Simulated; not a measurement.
**Molecular dynamics, with input and output: Ge$_{16}$H (part 1 of 2)**

System: Ge$_{16}$H (defect cell, 17 atoms in the cell).
Method: DFT PBE, scalar-relativistic, plane waves, PAW, PAW set soft_1, no spin polarisation.

It belongs to a series of runs on one base structure; here: dynamics from the last frame of the run before. Figures and captions count atoms from 1; the log counts them from 0 in places.

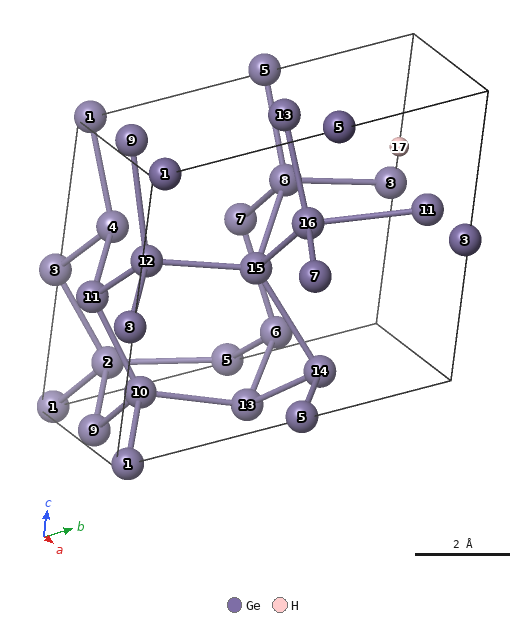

Fig. 1: The input geometry (ball-and-stick view of the cell of the calculation, seen slightly off an axis; atoms are numbered from 1 in the order of the input). An atom can appear more than once, as a periodic image.

### The input
```yaml
accuracy: low
crystal:
  lattice:
    - [0.0, 5.66, 5.66]
    - [5.66, 0.0, 5.66]
    - [5.66, 5.66, 0.0]
  atoms:
    - { symbol: Ge, position: [-0.01738962, 0.03966968, -0.00171755] }
    - { symbol: Ge, position: [0.10204347, 0.16024414, 0.13803783] }
    - { symbol: Ge, position: [0.01572595, -0.01589063, 0.49372103] }
    - { symbol: Ge, position: [0.13321877, 0.11344294, 0.62692626] }
    - { symbol: Ge, position: [-0.01785069, 0.55886876, 0.00471458] }
    - { symbol: Ge, position: [0.14063142, 0.65887465, 0.09975316] }
    - { symbol: Ge, position: [0.00100578, 0.53934204, 0.49834249] }
    - { symbol: Ge, position: [0.16657328, 0.62045701, 0.6417885] }
    - { symbol: Ge, position: [0.47432681, 0.05161392, 0.0107178] }
    - { symbol: Ge, position: [0.62171111, 0.14130636, 0.14364349] }
    - { symbol: Ge, position: [0.51968835, -0.01871907, 0.5011102] }
    - { symbol: Ge, position: [0.6354971, 0.10573581, 0.60984793] }
    - { symbol: Ge, position: [0.50673447, 0.50512079, -0.03159301] }
    - { symbol: Ge, position: [0.62929843, 0.68560715, 0.05332397] }
    - { symbol: Ge, position: [0.52960215, 0.4722965, 0.45387525] }
    - { symbol: Ge, position: [0.6575646, 0.58315138, 0.60052434] }
    - { symbol: H, position: [0.67109342, 0.83091165, 0.79337329] }
basis:
  ecutwfc: 420.0
kpoints:
  mp_grid: { grid: [2, 2, 2] }
hamiltonian:
  xc: pbe
  pseudopotentials: { kind: paw, paw: { folder: soft_1 } }
scf:
  occupations: { method: fermi_dirac, width: 0.05 }
  lower_state_search: "off"
md:
  timestep: 0.5
  n_steps: 300
  ensemble: nvt_nose_hoover
  temperature: 1260.0
  initial_velocities: maxwell_boltzmann
  seed: 527671
  nose_hoover: { tau: 50.0, chain_length: 3 }
```

Run on 2 threads of Intel Xeon (Granite Rapids), 12 GiB of memory available, shared host.

Launched with:
```bash
dft run input.yaml --threads 2 --pin off --max-ram 5120MiB --backend cpu --events-out ev --progress --plain --runs-dir out
```

### Log
```
Warning: md: disabling space-group detection — thermal motion breaks the input geometry's symmetry, so no spatial operation reduces the k-mesh or symmetrises the density; time reversal is kept, so that k and −k are solved as one point where they differ and the mesh holds both, and exact exchange and, on two spinor components, a DFT+U term hold to it where the run has them: on two components no moment then forms, and a state that bears one, which a typed moment (crystal.atoms[].spin; refused beside efield: under a hybrid functional) reaches, can lie lower, under hf by electronvolts; crystal.symmetry.detect: false (a key that needs symmetry detection or time reversal refuses this as the deck is read) with time_reversal: false beside it drops time reversal too
Engine: dft, x86_64-unknown-linux-gnu
Pseudopotentials: kind: paw
Pseudopotential: Ge, paw, valence charge 14, recommended cutoff 420 eV (normal), [file]
Pseudopotential: H, paw, valence charge 1, recommended cutoff 420 eV (normal), [file]
Functional definition: PBE
  parameter kappa = 0.804
  parameter beta = 0.06672455060314922
  exchange = pbe_x(kappa = kappa, mu = beta*pi^2/3)
  correlation = pbe_c(beta = beta)
Crystal: 17 atoms, lattice volume = 362.643 Å³
Basis set: ecut = 420 eV, 7119 PW (Γ), exchange–correlation on 108×108×108 points (8 copies of the dense FFT grid, shifted against one another)
Bands: 135, of which v1, the nominal top of the filled ones, is band 113 counted from 1 (112 counted from 0)
Symmetry: 1 space group operations
k-points: 8
Non-local potential: Ge, projectors of the file, l = 0: 2, l = 1: 2, l = 2: 3, l = 3: 1
Non-local potential: H, projectors of the file, l = 0: 2, l = 1: 1
PAW form: soft (Blöchl's): semilocal exchange-correlation on the pseudo side does not see the compensation charge
PAW one-centre angular grid: Ge, 590 points (default); XC on 64 Gauss nodes
PAW one-centre angular grid: H, 110 points (default); XC on 64 Gauss nodes
Initial density: superposition of atomic densities (chi_scale 0.1, normalization cell, long waves kept (reshape's long-wave potential 0.02 eV rms))
Initial wavefunctions: pseudopotential atomic-orbital guess
Functional: x = pbe(κ = 0.804, μ = 0.2195149727645171), c = pbe(β = 0.06672455060314922)
SCF iter   1: F=—  HF=-68730.917219 eV  |F-HF|=—  |Δ(HF+E_count)|=         —  Δρ=3.69e-2  dr2=4.29e0  ethr=3.10e-3  ⟨swp⟩=5.9  Hψ=3877  notcnv=0  defer=3
preconditioner: auto → Kerker (q_TF=auto, 2.520 Å⁻¹)  [metal: Δε(μ)=0.098 eV  Ē_g=22.176 eV  σ=0.050 eV  W_gap=0.46  n_scr=112 (ndim 8)  ℏωp=29.2 eV  f_vac=0.000  D(μ)=5.26/eV (n_scr^D=26)]
SCF iter   2: F=—  HF=-68730.704013 eV  |F-HF|=—  |Δ(HF+E_count)|=   2.13e-1  Δρ=2.38e-2  dr2=2.06e0  ethr=1.91e-3  ⟨swp⟩=1.9  Hψ=1292  notcnv=0  defer=73
preconditioner: auto → Resta (q_TF=auto, 2.520 Å⁻¹)  ε∞=2.7  [insulator: Δε(μ)=0.129 eV  Ē_g=22.319 eV  σ=0.050 eV  W_gap=0.57  n_scr=112 (ndim 8)  ℏωp=29.2 eV  f_vac=0.001  D(μ)=4.21/eV (n_scr^D=14)  ε∞_Penn≈2.7]
SCF iter   3: F=—  HF=-68730.427197 eV  |F-HF|=—  |Δ(HF+E_count)|=   2.77e-1  Δρ=3.21e-3  dr2=5.57e-2  ethr=9.16e-4  ⟨swp⟩=2.2  Hψ=1298  notcnv=0  defer=109
SCF iter   4: F=—  HF=-68730.457183 eV  |F-HF|=—  |Δ(HF+E_count)|=   3.00e-2  Δρ=1.54e-3  dr2=1.38e-2  ethr=2.47e-5  ⟨swp⟩=2.2  Hψ=2090  notcnv=0  defer=103
SCF iter   5: F=—  HF=-68730.457912 eV  |F-HF|=—  |Δ(HF+E_count)|=   7.30e-4  Δρ=5.08e-4  dr2=1.02e-3  ethr=6.14e-6  ⟨swp⟩=2.0  Hψ=1984  notcnv=0  defer=103
SCF iter   6: F=—  HF=-68730.459664 eV  |F-HF|=—  |Δ(HF+E_count)|=   1.75e-3  Δρ=1.63e-4  dr2=1.22e-4  ethr=4.51e-7  ⟨swp⟩=2.0  Hψ=1819  notcnv=0  defer=103
SCF iter   7: F=—  HF=-68730.459763 eV  |F-HF|=—  |Δ(HF+E_count)|=   9.95e-5  Δρ=5.79e-5  dr2=1.40e-5  ethr=5.43e-8  ⟨swp⟩=2.0  Hψ=1881  notcnv=0  defer=103
SCF iter   8: F=—  HF=-68730.459753 eV  |F-HF|=—  |Δ(HF+E_count)|=   1.07e-5  Δρ=2.06e-5  dr2=1.67e-6  ethr=6.20e-9  ⟨swp⟩=2.0  Hψ=1935  notcnv=0  defer=103
SCF iter   9: F=—  HF=-68730.459756 eV  |F-HF|=—  |Δ(HF+E_count)|=   3.57e-6  Δρ=6.93e-6  dr2=1.72e-7  ethr=7.42e-10  ⟨swp⟩=2.0  Hψ=1827  notcnv=0  defer=103
SCF iter  10: F=-68730.459757 eV  HF=-68730.459757 eV  |F-HF|=8.05e-9  |Δ(HF+E_count)|=   5.33e-7  Δρ=1.61e-6  dr2=1.62e-8  ethr=7.56e-12  ⟨swp⟩=3.0  Hψ=4682  notcnv=0
SCF 1 converged in 10 iterations: F = -68730.459757 eV  dr2 = 1.62e-8
  greatest PAW one-centre occupation: 0.998 electrons in one spin orbital (limit 2), on the Ge atom at site 11 (counted from 0), in its partial waves of l = 2
md step     0: t =     0.00 fs  T =  1260.0 K  F+E_penalty+E_count = -68730.45975664 eV  E_kin = 2.605882 eV  conserved = -68727.85387506 eV  (10 SCF iters)
Initial density: handed on by an earlier stage of this run
Initial wavefunctions: those handed on with the density
iter 1 solved again at ethr=3.96e-7 eV; its pass at ethr=3.10e-3 eV (dr2=8.90e-4 eV) is discarded
SCF iter   1: F=—  HF=-68730.454124 eV  |F-HF|=—  |Δ(HF+E_count)|=         —  Δρ=6.40e-4  dr2=1.02e-3  ethr=3.96e-7  ⟨swp⟩=3.0  Hψ=4496  notcnv=0
preconditioner: auto → LDOS  [insulator: Δε(μ)=0.170 eV  Ē_g=22.314 eV  σ=0.050 eV  W_gap=0.68  n_scr=112 (ndim 8)  ℏωp=29.2 eV  f_vac=0.059  D(μ)=3.55/eV (n_scr^D=14)  ε∞_Penn≈2.7  β→1.0]
SCF iter   2: F=—  HF=-68730.454000 eV  |F-HF|=—  |Δ(HF+E_count)|=   1.24e-4  Δρ=1.82e-4  dr2=2.31e-4  ethr=3.96e-7  ⟨swp⟩=2.5  Hψ=1951  notcnv=0
SCF iter   3: F=—  HF=-68730.453928 eV  |F-HF|=—  |Δ(HF+E_count)|=   7.18e-5  Δρ=5.81e-5  dr2=2.80e-5  ethr=1.03e-7  ⟨swp⟩=2.2  Hψ=1910  notcnv=0
SCF iter   4: F=—  HF=-68730.453924 eV  |F-HF|=—  |Δ(HF+E_count)|=   4.49e-6  Δρ=1.12e-5  dr2=6.82e-7  ethr=1.24e-8  ⟨swp⟩=2.9  Hψ=2007  notcnv=0
SCF iter   5: F=—  HF=-68730.453892 eV  |F-HF|=—  |Δ(HF+E_count)|=   3.16e-5  Δρ=2.97e-6  dr2=5.66e-8  ethr=3.03e-10  ⟨swp⟩=2.0  Hψ=1566  notcnv=0
SCF iter   6: F=-68730.453892 eV  HF=-68730.453892 eV  |F-HF|=7.13e-10  |Δ(HF+E_count)|=   2.07e-9  Δρ=9.16e-7  dr2=4.08e-9  ethr=7.56e-12  ⟨swp⟩=4.0  Hψ=3162  notcnv=0
SCF 2 converged in 6 iterations: F = -68730.453892 eV  dr2 = 4.08e-9
md step     1: t =     0.50 fs  T =  1257.2 K  F+E_penalty+E_count = -68730.45389219 eV  E_kin = 2.600000 eV  conserved = -68727.85389281 eV  (6 SCF iters)
[... from here on the SCF iterations and repeated set-up lines of each step are left out, up to the last step ...]
SCF 3 converged in 6 iterations: F = -68730.445154 eV  dr2 = 4.15e-9
md step     2: t =     1.00 fs  T =  1252.9 K  F+E_penalty+E_count = -68730.44515447 eV  E_kin = 2.591252 eV  conserved = -68727.85390381 eV  (6 SCF iters)
md step     3: t =     1.50 fs  T =  1247.3 K  F+E_penalty+E_count = -68730.43345362 eV  E_kin = 2.579554 eV  conserved = -68727.85390526 eV  (6 SCF iters)
md step     4: t =     2.00 fs  T =  1240.2 K  F+E_penalty+E_count = -68730.41885580 eV  E_kin = 2.564977 eV  conserved = -68727.85389465 eV  (6 SCF iters)
md step     5: t =     2.50 fs  T =  1231.9 K  F+E_penalty+E_count = -68730.40161971 eV  E_kin = 2.547783 eV  conserved = -68727.85386985 eV  (3 SCF iters)
md step     6: t =     3.00 fs  T =  1222.6 K  F+E_penalty+E_count = -68730.38222359 eV  E_kin = 2.528456 eV  conserved = -68727.85383005 eV  (3 SCF iters)
md step     7: t =     3.50 fs  T =  1212.5 K  F+E_penalty+E_count = -68730.36137402 eV  E_kin = 2.507703 eV  conserved = -68727.85377631 eV  (3 SCF iters)
md step     8: t =     4.00 fs  T =  1202.2 K  F+E_penalty+E_count = -68730.33998647 eV  E_kin = 2.486442 eV  conserved = -68727.85371199 eV  (3 SCF iters)
md step     9: t =     4.50 fs  T =  1192.2 K  F+E_penalty+E_count = -68730.31912787 eV  E_kin = 2.465737 eV  conserved = -68727.85364320 eV  (3 SCF iters)
md step    10: t =     5.00 fs  T =  1183.0 K  F+E_penalty+E_count = -68730.29991792 eV  E_kin = 2.446702 eV  conserved = -68727.85357852 eV  (6 SCF iters)
md step    11: t =     5.50 fs  T =  1175.1 K  F+E_penalty+E_count = -68730.28339692 eV  E_kin = 2.430371 eV  conserved = -68727.85352734 eV  (3 SCF iters)
md step    12: t =     6.00 fs  T =  1168.9 K  F+E_penalty+E_count = -68730.27038139 eV  E_kin = 2.417556 eV  conserved = -68727.85349794 eV  (3 SCF iters)
md step    13: t =     6.50 fs  T =  1164.7 K  F+E_penalty+E_count = -68730.26133879 eV  E_kin = 2.408722 eV  conserved = -68727.85349531 eV  (3 SCF iters)
md step    14: t =     7.00 fs  T =  1162.3 K  F+E_penalty+E_count = -68730.25631260 eV  E_kin = 2.403913 eV  conserved = -68727.85351966 eV  (2 SCF iters)
md step    15: t =     7.50 fs  T =  1161.8 K  F+E_penalty+E_count = -68730.25491864 eV  E_kin = 2.402750 eV  conserved = -68727.85356652 eV  (3 SCF iters)
md step    16: t =     8.00 fs  T =  1162.6 K  F+E_penalty+E_count = -68730.25641381 eV  E_kin = 2.404501 eV  conserved = -68727.85362778 eV  (3 SCF iters)
md step    17: t =     8.50 fs  T =  1164.4 K  F+E_penalty+E_count = -68730.25982003 eV  E_kin = 2.408196 eV  conserved = -68727.85369357 eV  (2 SCF iters)
md step    18: t =     9.00 fs  T =  1166.6 K  F+E_penalty+E_count = -68730.26407227 eV  E_kin = 2.412780 eV  conserved = -68727.85375474 eV  (3 SCF iters)
md step    19: t =     9.50 fs  T =  1168.8 K  F+E_penalty+E_count = -68730.26815829 eV  E_kin = 2.417246 eV  conserved = -68727.85380452 eV  (3 SCF iters)
md step    20: t =    10.00 fs  T =  1170.5 K  F+E_penalty+E_count = -68730.27122607 eV  E_kin = 2.420745 eV  conserved = -68727.85383906 eV  (6 SCF iters)
md step    21: t =    10.50 fs  T =  1171.4 K  F+E_penalty+E_count = -68730.27264703 eV  E_kin = 2.422650 eV  conserved = -68727.85385753 eV  (4 SCF iters)
md step    22: t =    11.00 fs  T =  1171.4 K  F+E_penalty+E_count = -68730.27203620 eV  E_kin = 2.422573 eV  conserved = -68727.85386114 eV  (2 SCF iters)
md step    23: t =    11.50 fs  T =  1170.3 K  F+E_penalty+E_count = -68730.26923842 eV  E_kin = 2.420357 eV  conserved = -68727.85385242 eV  (3 SCF iters)
md step    24: t =    12.00 fs  T =  1168.2 K  F+E_penalty+E_count = -68730.26429276 eV  E_kin = 2.416037 eV  conserved = -68727.85383446 eV  (3 SCF iters)
md step    25: t =    12.50 fs  T =  1165.2 K  F+E_penalty+E_count = -68730.25738719 eV  E_kin = 2.409799 eV  conserved = -68727.85381044 eV  (3 SCF iters)
md step    26: t =    13.00 fs  T =  1161.4 K  F+E_penalty+E_count = -68730.24881200 eV  E_kin = 2.401930 eV  conserved = -68727.85378310 eV  (3 SCF iters)
md step    27: t =    13.50 fs  T =  1157.0 K  F+E_penalty+E_count = -68730.23891798 eV  E_kin = 2.392781 eV  conserved = -68727.85375457 eV  (2 SCF iters)
md step    28: t =    14.00 fs  T =  1152.1 K  F+E_penalty+E_count = -68730.22808196 eV  E_kin = 2.382727 eV  conserved = -68727.85372673 eV  (3 SCF iters)
md step    29: t =    14.50 fs  T =  1147.0 K  F+E_penalty+E_count = -68730.21668038 eV  E_kin = 2.372146 eV  conserved = -68727.85370082 eV  (3 SCF iters)
md step    30: t =    15.00 fs  T =  1141.8 K  F+E_penalty+E_count = -68730.20507069 eV  E_kin = 2.361395 eV  conserved = -68727.85367739 eV  (6 SCF iters)
md step    31: t =    15.50 fs  T =  1136.7 K  F+E_penalty+E_count = -68730.19357925 eV  E_kin = 2.350803 eV  conserved = -68727.85365686 eV  (3 SCF iters)
md step    32: t =    16.00 fs  T =  1131.8 K  F+E_penalty+E_count = -68730.18249430 eV  E_kin = 2.340659 eV  conserved = -68727.85363947 eV  (2 SCF iters)
md step    33: t =    16.50 fs  T =  1127.2 K  F+E_penalty+E_count = -68730.17206306 eV  E_kin = 2.331212 eV  conserved = -68727.85362511 eV  (3 SCF iters)
md step    34: t =    17.00 fs  T =  1123.1 K  F+E_penalty+E_count = -68730.16249133 eV  E_kin = 2.322671 eV  conserved = -68727.85361349 eV  (3 SCF iters)
md step    35: t =    17.50 fs  T =  1119.5 K  F+E_penalty+E_count = -68730.15394523 eV  E_kin = 2.315204 eV  conserved = -68727.85360440 eV  (2 SCF iters)
md step    36: t =    18.00 fs  T =  1116.4 K  F+E_penalty+E_count = -68730.14655405 eV  E_kin = 2.308941 eV  conserved = -68727.85359764 eV  (3 SCF iters)
md step    37: t =    18.50 fs  T =  1114.0 K  F+E_penalty+E_count = -68730.14041368 eV  E_kin = 2.303981 eV  conserved = -68727.85359291 eV  (2 SCF iters)
md step    38: t =    19.00 fs  T =  1112.3 K  F+E_penalty+E_count = -68730.13559056 eV  E_kin = 2.300393 eV  conserved = -68727.85358995 eV  (3 SCF iters)
md step    39: t =    19.50 fs  T =  1111.2 K  F+E_penalty+E_count = -68730.13212537 eV  E_kin = 2.298218 eV  conserved = -68727.85358844 eV  (2 SCF iters)
md step    40: t =    20.00 fs  T =  1110.9 K  F+E_penalty+E_count = -68730.13003688 eV  E_kin = 2.297478 eV  conserved = -68727.85358805 eV  (6 SCF iters)
md step    41: t =    20.50 fs  T =  1111.2 K  F+E_penalty+E_count = -68730.12932529 eV  E_kin = 2.298174 eV  conserved = -68727.85358867 eV  (3 SCF iters)
md step    42: t =    21.00 fs  T =  1112.2 K  F+E_penalty+E_count = -68730.12997533 eV  E_kin = 2.300291 eV  conserved = -68727.85359028 eV  (3 SCF iters)
md step    43: t =    21.50 fs  T =  1113.9 K  F+E_penalty+E_count = -68730.13195900 eV  E_kin = 2.303804 eV  conserved = -68727.85359265 eV  (2 SCF iters)
md step    44: t =    22.00 fs  T =  1116.3 K  F+E_penalty+E_count = -68730.13523796 eV  E_kin = 2.308675 eV  conserved = -68727.85359555 eV  (3 SCF iters)
md step    45: t =    22.50 fs  T =  1119.3 K  F+E_penalty+E_count = -68730.13976546 eV  E_kin = 2.314858 eV  conserved = -68727.85359884 eV  (2 SCF iters)
md step    46: t =    23.00 fs  T =  1122.9 K  F+E_penalty+E_count = -68730.14548811 eV  E_kin = 2.322301 eV  conserved = -68727.85360250 eV  (3 SCF iters)
md step    47: t =    23.50 fs  T =  1127.1 K  F+E_penalty+E_count = -68730.15234718 eV  E_kin = 2.330945 eV  conserved = -68727.85360643 eV  (3 SCF iters)
md step    48: t =    24.00 fs  T =  1131.8 K  F+E_penalty+E_count = -68730.16027973 eV  E_kin = 2.340727 eV  conserved = -68727.85361053 eV  (2 SCF iters)
md step    49: t =    24.50 fs  T =  1137.0 K  F+E_penalty+E_count = -68730.16921947 eV  E_kin = 2.351583 eV  conserved = -68727.85361478 eV  (2 SCF iters)
md step    50: t =    25.00 fs  T =  1142.8 K  F+E_penalty+E_count = -68730.17909737 eV  E_kin = 2.363441 eV  conserved = -68727.85361911 eV  (6 SCF iters)
md step    51: t =    25.50 fs  T =  1149.0 K  F+E_penalty+E_count = -68730.18984200 eV  E_kin = 2.376232 eV  conserved = -68727.85362349 eV  (3 SCF iters)
md step    52: t =    26.00 fs  T =  1155.6 K  F+E_penalty+E_count = -68730.20137974 eV  E_kin = 2.389880 eV  conserved = -68727.85362815 eV  (2 SCF iters)
md step    53: t =    26.50 fs  T =  1162.5 K  F+E_penalty+E_count = -68730.21363477 eV  E_kin = 2.404309 eV  conserved = -68727.85363304 eV  (4 SCF iters)
md step    54: t =    27.00 fs  T =  1169.9 K  F+E_penalty+E_count = -68730.22652876 eV  E_kin = 2.419440 eV  conserved = -68727.85363806 eV  (2 SCF iters)
md step    55: t =    27.50 fs  T =  1177.5 K  F+E_penalty+E_count = -68730.23998045 eV  E_kin = 2.435192 eV  conserved = -68727.85364330 eV  (2 SCF iters)
md step    56: t =    28.00 fs  T =  1185.3 K  F+E_penalty+E_count = -68730.25390506 eV  E_kin = 2.451476 eV  conserved = -68727.85364889 eV  (3 SCF iters)
md step    57: t =    28.50 fs  T =  1193.4 K  F+E_penalty+E_count = -68730.26821326 eV  E_kin = 2.468204 eV  conserved = -68727.85365488 eV  (2 SCF iters)
md step    58: t =    29.00 fs  T =  1201.7 K  F+E_penalty+E_count = -68730.28281027 eV  E_kin = 2.485277 eV  conserved = -68727.85366132 eV  (3 SCF iters)
md step    59: t =    29.50 fs  T =  1210.1 K  F+E_penalty+E_count = -68730.29759442 eV  E_kin = 2.502594 eV  conserved = -68727.85366831 eV  (3 SCF iters)
md step    60: t =    30.00 fs  T =  1218.5 K  F+E_penalty+E_count = -68730.31245578 eV  E_kin = 2.520041 eV  conserved = -68727.85367591 eV  (6 SCF iters)
md step    61: t =    30.50 fs  T =  1226.9 K  F+E_penalty+E_count = -68730.32727449 eV  E_kin = 2.537496 eV  conserved = -68727.85368428 eV  (2 SCF iters)
md step    62: t =    31.00 fs  T =  1235.3 K  F+E_penalty+E_count = -68730.34191907 eV  E_kin = 2.554825 eV  conserved = -68727.85369373 eV  (4 SCF iters)
md step    63: t =    31.50 fs  T =  1243.6 K  F+E_penalty+E_count = -68730.35624461 eV  E_kin = 2.571881 eV  conserved = -68727.85370435 eV  (2 SCF iters)
```

The PBE dynamics run behind this (17 atoms in its input) took 16 min on 2 threads of Intel Xeon 6975P-C (Granite Rapids). The machine was shared with other jobs. The program was a development build.
